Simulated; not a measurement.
# Pt/BeO/Rh, plane by plane

A film of BeO between Pt and Rh, with empty space beyond the electrodes. The atoms were relaxed with PBE.

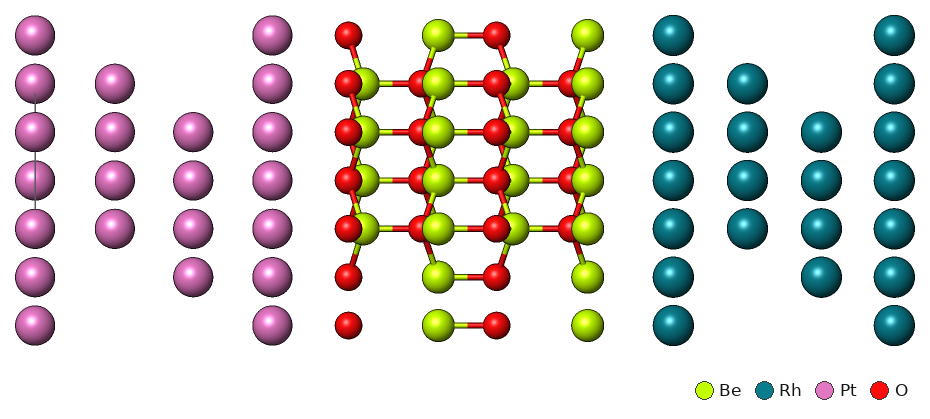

BeO has the wurtzite structure here. Left to right the picture shows four planes of Pt, eight planes that each hold Be or O, and four planes of Rh. From its first to its last plane the BeO film measures 6.94 Å. Next to it the electrodes' nearest planes stand 2.21 Å away on the left and 2.49 Å on the right. To share one net in the plane, the materials are stretched (+) or compressed (−) along the interface: BeO by +3.6 % and Rh by +3.6 %.

| plane | atoms | distance to the next (Å) |
| --- | --- | --- |
| 1 | 1 Pt | 2.32 |
| 2 | 1 Pt | 2.27 |
| 3 | 1 Pt | 2.30 |
| 4 | 1 Pt | 2.21 |
| 5 | 1 O | 0.43 |
| 6 | 1 Be | 1.70 |
| 7 | 1 O | 0.48 |
| 8 | 1 Be | 1.69 |
| 9 | 1 O | 0.48 |
| 10 | 1 Be | 1.70 |
| 11 | 1 O | 0.47 |
| 12 | 1 Be | 2.49 |
| 13 | 1 Rh | 2.15 |
| 14 | 1 Rh | 2.15 |
| 15 | 1 Rh | 2.12 |
| 16 | 1 Rh |  |

The run (relaxation of atoms, PBE, BePtRhO, 16 atoms, k-mesh 12×12×1, cutoff 420 eV) took 60 s on 4 threads of Arm Neoverse V2, shared host.
